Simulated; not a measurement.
# Li2O (111) on Ti(0001): work function and capacitance, part 5 of 5

Wanted: Δφ, ε and EOT of Li2O (111) on Ti(0001).

Plane-wave DFT, PBEsol, built-in PAW.

So far, work function, upper face (eV): step 2 (the bare metal) 4.63; step 3 (25 atoms, units 1) 2.66; step 6 (34 atoms, units 2) 2.57; step 9 (43 atoms, units 3) 2.58.

**10. Atoms held, 43 atoms, units 3, field 0.1 V/Å**

input.yaml reads:

```yaml
crystal:
  lattice:
    - [5.6583213037, 7.0e-10, 0.0]
    - [-2.8291606525, 4.9002499914, 0.0]
    - [0.0, 0.0, 34.353594013]
  atoms:
    - { symbol: Ti, position: [0.1666666667, 0.3333333333, 0.2619813227] }
    - { symbol: Ti, position: [0.1666666667, 0.8333333333, 0.2619813227] }
    - { symbol: Ti, position: [0.6666666667, 0.3333333333, 0.2619813227] }
    - { symbol: Ti, position: [0.6666666667, 0.8333333333, 0.2619813227] }
    - { symbol: Ti, position: [0.0, 0.0, 0.3324833921] }
    - { symbol: Ti, position: [0.0, 0.5, 0.3324833921] }
    - { symbol: Ti, position: [0.5, 0.0, 0.3324833921] }
    - { symbol: Ti, position: [0.5, 0.5, 0.3324833921] }
    - { symbol: Ti, position: [0.1666666667, 0.3333333333, 0.4056060559] }
    - { symbol: Ti, position: [0.1587516925, 0.8334730316, 0.4012603292] }
    - { symbol: Ti, position: [0.6747213391, 0.3412483075, 0.4012603292] }
    - { symbol: Ti, position: [0.6665269684, 0.8252786609, 0.4012603292] }
    - { symbol: Ti, position: [-0.0141812327, -0.0044259389, 0.470474128] }
    - { symbol: Ti, position: [0.0097552938, 0.5141812327, 0.470474128] }
    - { symbol: Ti, position: [0.5, 0.0, 0.4609091687] }
    - { symbol: Ti, position: [0.5044259389, 0.4902447062, 0.470474128] }
    - { symbol: Li, position: [0.1666666667, 0.3333333333, 0.547287114] }
    - { symbol: Li, position: [0.5, 0.0, 0.5445656031] }
    - { symbol: Li, position: [0.8333333333, 0.6666666667, 0.5472047805] }
    - { symbol: O, position: [0.1636902838, 0.6636780093, 0.5654309914] }
    - { symbol: O, position: [0.4999877256, 0.3363097162, 0.5654309914] }
    - { symbol: O, position: [0.8363219907, 1.22744e-05, 0.5654309914] }
    - { symbol: Li, position: [0.1695703952, -0.0001880623, 0.5839517628] }
    - { symbol: Li, position: [0.5001880623, 0.6697584575, 0.5839517628] }
    - { symbol: Li, position: [0.8302415425, 0.3304296048, 0.5839517628] }
    - { symbol: Li, position: [0.1649314639, 0.664866595, 0.6229802517] }
    - { symbol: Li, position: [0.4999351311, 0.3350685361, 0.6229802517] }
    - { symbol: Li, position: [0.835133405, 6.48689e-05, 0.6229802517] }
    - { symbol: O, position: [0.1671420543, -1.38699e-05, 0.6419265997] }
    - { symbol: O, position: [0.5000138699, 0.6671559242, 0.6419265997] }
    - { symbol: O, position: [0.8328440758, 0.3328579457, 0.6419265997] }
    - { symbol: Li, position: [0.1666666667, 0.3333333333, 0.6611109275] }
    - { symbol: Li, position: [0.5, 0.0, 0.6609041702] }
    - { symbol: Li, position: [0.8333333333, 0.6666666667, 0.6611067635] }
    - { symbol: Li, position: [0.1670361517, -7.1296e-06, 0.6994216434] }
    - { symbol: Li, position: [0.5000071296, 0.6670432813, 0.6994216434] }
    - { symbol: Li, position: [0.8329567187, 0.3329638483, 0.6994216434] }
    - { symbol: O, position: [0.1666666667, 0.3333333333, 0.7188302676] }
    - { symbol: O, position: [0.5, 0.0, 0.7188498864] }
    - { symbol: O, position: [0.8333333333, 0.6666666667, 0.7188295908] }
    - { symbol: Li, position: [0.1665767522, 0.66657707, 0.7366449466] }
    - { symbol: Li, position: [0.5000003179, 0.3334232478, 0.7366449466] }
    - { symbol: Li, position: [0.83342293, -3.179e-07, 0.7366449466] }
kpoints:
  mp_grid: { grid: [6, 6, 1] }
hamiltonian:
  xc: pbesol
scf:
  occupations: { method: fermi_dirac, width: 0.1 }
  convergence: { dr2_threshold: 1.0e-10 }
efield:
  axis: 3
  dipole_correction: true
  ramp_position: 0.97
  ramp_width: 0.06
  amplitude: 0.1
output:
  write_potential: true
  write_density: true
  volumetric_format: npy
```

Command:

```console
$ dft run input.yaml --threads 4 --pin off --max-ram 12288MiB --backend cpu --events-out ev --progress --plain --runs-dir out
```

Numbers of over 12 decimals in the logs are rounded to 6 here.

Output:

```text
[...]
Crystal: 43 atoms, lattice volume = 952.529 Å³
Basis set: ecut = 420 eV, 18715 PW (Γ)
Bands: 193, of which v1, the nominal top of the filled ones, is band 150 counted from 1 (149 counted from 0)
Symmetry: 3 space group operations
[...]
k-points: 8 of 36 (time reversal used)
[...]
k-point 0: bands = [... 146 lower, 3.1320, 3.1597, 3.2287, 3.4985, 3.6167, 3.7425, 3.7425, 3.8651, ... 39 higher]
  k-point 1: bands = [... 146 lower, 3.1273, 3.1373, 3.2467, 3.3251, 3.4969, 3.5741, 3.5842, 3.6839, ... 39 higher]
  k-point 2: bands = [... 146 lower, 2.9915, 3.0372, 3.1243, 3.1412, 3.1693, 3.2314, 3.2605, 3.3697, ... 39 higher]
  k-point 7: bands = [... 146 lower, 2.6772, 2.6980, 2.7041, 2.7514, 2.7864, 2.8515, 3.0571, 3.0781, ... 39 higher]
[key lines of the parts left out:]
SCF converged after 27 iterations
Free energy (F): -48301.912441 eV
Fermi energy:    3.096081 eV
Dipole field:    D = 0.110450 V/Å  (p = 0.581412 e·Å, saw-weighted, corrected)
```

The job ended after 6.1 min (4 threads of Arm Neoverse V1, shared host; peak memory 4 GiB; 23 min of CPU time).

The dipole is 0.581 e·Å.

**11. Single point, 43 atoms, units 3, field -0.1 V/Å**

Changes to input.yaml since step 10:

```diff
@@ -61,3 +61,3 @@
   ramp_width: 0.06
-  amplitude: 0.1
+  amplitude: -0.1
 output:
```

Output:

```text
[...]
Crystal: 43 atoms, lattice volume = 952.529 Å³
Basis set: ecut = 420 eV, 18715 PW (Γ)
Bands: 193, of which v1, the nominal top of the filled ones, is band 150 counted from 1 (149 counted from 0)
Symmetry: 3 space group operations
[...]
k-points: 8 of 36 (time reversal used)
[...]
k-point 0: bands = [... 146 lower, 3.3407, 3.3841, 3.4348, 3.7053, 3.8195, 3.9519, 3.9519, 4.0755, ... 39 higher]
  k-point 1: bands = [... 146 lower, 3.3356, 3.3460, 3.4601, 3.5295, 3.7031, 3.7832, 3.7921, 3.8941, ... 39 higher]
  k-point 2: bands = [... 146 lower, 3.2004, 3.2457, 3.3327, 3.3503, 3.3791, 3.4403, 3.4700, 3.5817, ... 39 higher]
  k-point 7: bands = [... 146 lower, 2.8869, 2.9072, 2.9123, 2.9609, 2.9959, 3.0605, 3.2663, 3.2884, ... 39 higher]
[key lines of the parts left out:]
SCF converged after 27 iterations
Free energy (F): -48301.849917 eV
Fermi energy:    3.306100 eV
Dipole field:    D = 0.008333 V/Å  (p = 0.043863 e·Å, saw-weighted, corrected)
```

The job ended after 5.3 min (4 threads; peak memory 4 GiB; 19 min of CPU time).

The dipole is 0.0439 e·Å.

**12. Work function against thickness**

This step: plane-wave DFT, PBEsol, built-in PAW; work function against the film's thickness.

The runs are now put side by side.

The work function, upper face by units of the film:

| units of the film | work function, upper face (eV) |
| --- | --- |
| 0.00 | 4.63 |
| 1.00 | 2.66 |
| 2.00 | 2.57 |
| 3.00 | 2.58 |

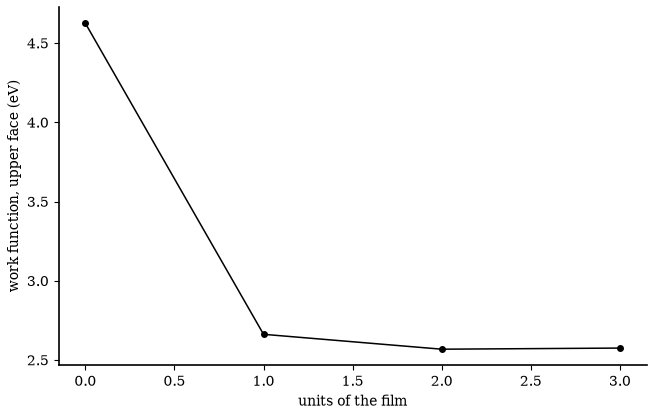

Work function, upper face, plotted against units of the film.

Table of dipole along the normal by units of the film:

| units of the film | dipole along the normal (e·Å) |
| --- | --- |
| 0.00 | -0.00148 |
| 1.00 | 0.300 |
| 2.00 | 0.314 |
| 3.00 | 0.313 |

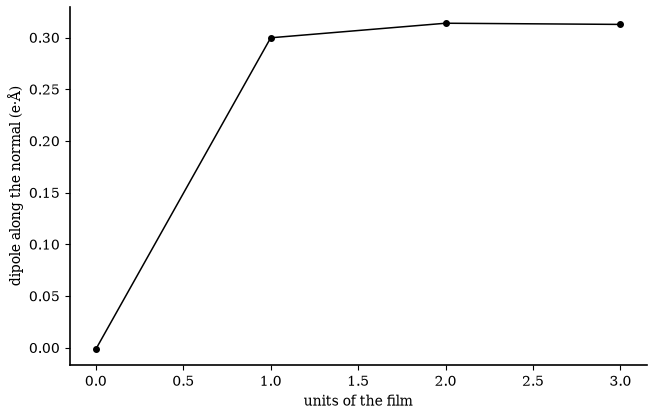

Dipole along the normal against units of the film.

**13. The same run with other settings**

This step: plane-wave DFT, PBEsol, built-in PAW.

System of this step: 1 unit of Li2O (111) on Ti(0001). The cell holds 25 atoms: 16 Ti, 6 Li and 3 O. Cell: a = 5.658 Å, b = 5.658 Å, c = 29.019 Å, α = 90.0°, β = 90.0°, γ = 120.0°. Regions: metal, 16 atoms (16 Ti); film, 9 atoms (6 Li and 3 O). Vacuum lies along c. The cell carries charge +10.

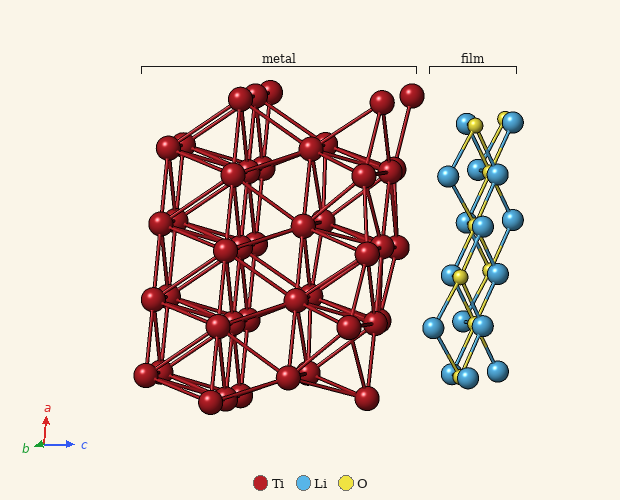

The cell of this step (titanium red, lithium blue, oxygen yellow). 2×1×1 cells are drawn. Some periodic images of atoms are drawn too.

An input spoilt on purpose, to show how the run answers: it repeats the earlier run at 0.1 V/Å, 1 unit with total_charge to 10, and scf.max_iter set to 50.

input.yaml reads:

```yaml
crystal:
  lattice:
    - [5.6583213037, 7.0e-10, 0.0]
    - [-2.8291606525, 4.9002499914, 0.0]
    - [0.0, 0.0, 29.0188775256]
  atoms:
    - { symbol: Ti, position: [0.1666666667, 0.3333333333, 0.3101429403] }
    - { symbol: Ti, position: [0.1666666667, 0.8333333333, 0.3101429403] }
    - { symbol: Ti, position: [0.6666666667, 0.3333333333, 0.3101429403] }
    - { symbol: Ti, position: [0.6666666667, 0.8333333333, 0.3101429403] }
    - { symbol: Ti, position: [0.0, 0.0, 0.3936058332] }
    - { symbol: Ti, position: [0.0, 0.5, 0.3936058332] }
    - { symbol: Ti, position: [0.5, 0.0, 0.3936058332] }
    - { symbol: Ti, position: [0.5, 0.5, 0.3936058332] }
    - { symbol: Ti, position: [0.1666666667, 0.3333333333, 0.4803602882] }
    - { symbol: Ti, position: [0.1579006399, 0.8332696063, 0.474927338] }
    - { symbol: Ti, position: [0.6753689664, 0.3420993601, 0.474927338] }
    - { symbol: Ti, position: [0.6667303937, 0.8246310336, 0.474927338] }
    - { symbol: Ti, position: [-0.016039697, -0.0047768781, 0.5575024259] }
    - { symbol: Ti, position: [0.0112628189, 0.516039697, 0.5575024259] }
    - { symbol: Ti, position: [0.5, 0.0, 0.544946023] }
    - { symbol: Ti, position: [0.5047768781, 0.4887371811, 0.5575024259] }
    - { symbol: Li, position: [0.1666666667, 0.3333333333, 0.6465617704] }
    - { symbol: Li, position: [0.5, 0.0, 0.6423928027] }
    - { symbol: Li, position: [0.8333333333, 0.6666666667, 0.6465895018] }
    - { symbol: O, position: [0.1632743019, 0.6631760833, 0.6679157857] }
    - { symbol: O, position: [0.4999017813, 0.3367256981, 0.6679157857] }
    - { symbol: O, position: [0.8368239167, 9.82187e-05, 0.6679157857] }
    - { symbol: Li, position: [0.1709914055, -6.51103e-05, 0.6882072125] }
    - { symbol: Li, position: [0.5000651103, 0.6710565158, 0.6882072125] }
    - { symbol: Li, position: [0.8289434842, 0.3290085945, 0.6882072125] }
kpoints:
  mp_grid: { grid: [6, 6, 1] }
hamiltonian:
  xc: pbesol
scf:
  occupations: { method: fermi_dirac, width: 0.1 }
  convergence: { dr2_threshold: 1.0e-10 }
  max_iter: 50
efield:
  axis: 3
  dipole_correction: true
  ramp_position: 0.9632
  ramp_width: 0.0609
  amplitude: 0.1
output:
  write_potential: true
  write_density: true
  volumetric_format: npy
total_charge: 10
```

Output:

```text
Error: efield: with total_charge ≠ 0 without external_charges — the saw-weighted dipole of a charged cell depends on the ramp position (the isolated-slab reference a dipole correction restores does not exist for a charged slab), so the field energy is ill-defined under the jellium convention; neutralise the cell or drop the efield: block, which crystal.periodic lets a charged slab do
```

Run time: 0.03 s. Hardware: 4 threads; peak memory 0.031 GiB.

The program refused the input before any cycle.

The program's message: “Error: efield: with total_charge ≠ 0 without external_charges — the saw-weighted dipole of a charged cell depends on the ramp position (the isolated-slab reference a dipole correction restores does no …”

The fault put into the input: a net charge in a cell with a dipole correction and no gate.

**14. A changed input**

An input spoilt on purpose, to show how the run answers: it repeats the earlier run at 0.1 V/Å, 1 unit with efield.axis from 3 to 2, and scf.max_iter set to 60.

Changes to input.yaml since step 13:

```diff
@@ -38,5 +38,5 @@
   convergence: { dr2_threshold: 1.0e-10 }
-  max_iter: 50
+  max_iter: 60
 efield:
-  axis: 3
+  axis: 2
   dipole_correction: true
@@ -49,2 +49 @@
   volumetric_format: npy
-total_charge: 10
```

Output:

```text
Engine: dft, aarch64-unknown-linux-gnu
Pseudopotentials: kind: paw
Pseudopotential: Ti, paw, valence charge 12, recommended cutoff 420 eV (normal), Ti.paw
Pseudopotential: Li, paw, valence charge 3, recommended cutoff 420 eV (normal), Li.paw
Pseudopotential: O, paw, valence charge 6, recommended cutoff 420 eV (normal), O.paw
Functional definition: PBEsol
  exchange = pbesol_x
  correlation = pbesol_c
Crystal: 25 atoms, lattice volume = 804.612 Å³
Basis set: ecut = 420 eV, 15793 PW (Γ)
Bands: 139, of which v1, the nominal top of the filled ones, is band 114 counted from 1 (113 counted from 0)
Symmetry: 1 space group operations
k-points: 20 of 36 (time reversal used)
Non-local potential: Ti, projectors of the file, l = 0: 3, l = 1: 2, l = 2: 3, l = 3: 1
Non-local potential: Li, projectors of the file, l = 0: 3, l = 1: 2, l = 2: 1
Non-local potential: O, projectors of the file, l = 0: 2, l = 1: 2, l = 2: 1
PAW form: soft (Blöchl's): semilocal exchange-correlation on the pseudo side does not see the compensation charge
PAW frozen core: Ti, regenerated for the run's functional, and the local potential with it (the file was generated under x = pbe(κ = 0.804, μ = 0.219515), c = pbe(β = 0.066725))
PAW frozen core: O, regenerated for the run's functional, and the local potential with it (the file was generated under x = pbe(κ = 0.804, μ = 0.219515), c = pbe(β = 0.066725))
PAW one-centre angular grid: Ti, 590 points (default); XC on 64 Gauss nodes
PAW one-centre angular grid: Li, 110 points (default); XC on 64 Gauss nodes
PAW one-centre angular grid: O, 110 points (default); XC on 64 Gauss nodes
Initial density: superposition of atomic densities (neutral atoms: chi_scale 0, normalization atom, screened)
Initial wavefunctions: pseudopotential atomic-orbital guess
Functional: x = pbesol(κ = 0.804, μ = 0.123457), c = pbesol(β = 0.046)
Error: efield: ion 4 (Ti) at fractional coordinate 0.0000 along the field axis lies inside the sawtooth ramp with 2 of the planes that the density is read on at each end, [0.9132, 0.0741] — the ramp must sit in vacuum (an ion there feels the fictitious reversed slope); set or move the ramp (efield.ramp_position / ramp_width) or move the geometry
```

It took 0.54 s on 4 threads; peak memory 1.3 GiB.

The program refused the input before any cycle.

The program's message: “Error: efield: ion 4 (Ti) at fractional coordinate 0.0000 along the field axis lies inside the sawtooth ramp with 2 of the planes that the density is read on at each end, [0.9132, 0.0741] — the ramp m …”

The fault put into the input: the field along an axis without vacuum.

**15. What came out**

```
work function of the strained metal : 4.63 eV
work function with 1 unit           : 2.66 eV
work function with 2 units          : 2.57 eV
work function with 3 units          : 2.58 eV
```

The thickest film changes the work function by -2.05 eV, to 2.58 eV; no ε of the film was obtained. The change is set by the first layers and then levels off. A fall is what compression of the metal's electron tail, or electrons passing from film to metal, would give. In some field runs the program warns of electrons in the vacuum, so the response of those films is left out. Film thickness counts from the metal's top layer to the film's top atom, and the fit includes the thinnest film, which has no interior. There is no dispersion term, so a weakly bound film may sit too far out, which weakens the change of the work function. The metal is strained by -4.1 % against its tabulated lattice to fit the film, and one registry was run.

[Logs are printed without paths, hosts, clocks, repeated set-up lines and the standing remarks that a program may print on its own settings, such as how far it seeks lower states.]

[Hosts, paths, dates, database ids (printed as entryN), source tags and the programs' standing remarks are cut or masked in the printed files.]

[Maps of the electrostatic potential energy from the program leave out the sawtooth potential of an applied field or a dipole correction, so their vacuum need not be flat; planar profiles and work functions include it.]
